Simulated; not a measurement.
# The crystal structure of ScBr₃

ScBr₃ in the trigonal space group R3̄c, with a = 6.796 Å and c = 18.221 Å. The picture shows the structure after relaxing cell and atoms with PBE.

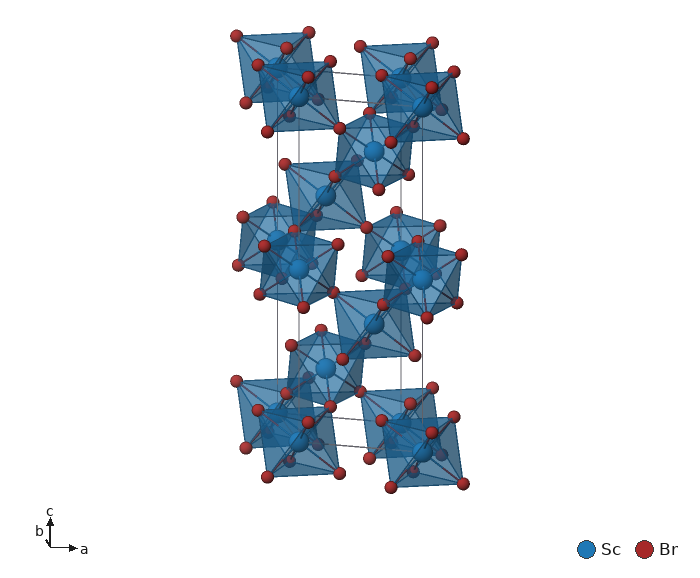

The Sc atoms sit inside the shaded polyhedra. Thin lines mark the conventional cell. Atoms beyond the cell are drawn where they complete the neighbours of those inside.

Each Sc has six Br neighbours, 2.67 Å away, at the corners of an octahedron. The ScBr₆ octahedra share corners with one another. Each Br is bound to two Sc. Taken together, the bonds run through the whole crystal in three dimensions.

The conventional cell holds 6 formula units in 728.7 Å³, which makes a density of 3.89 g/cm³. The structure was constructed for the calculation and doesn't come from an experiment.

Cost of the run (cell relaxation, PBE, ScBr3, 8 atoms, k-mesh 6×6×6, cutoff 420 eV): 13 s of wall time on 4 threads of Arm Neoverse V2, shared host.
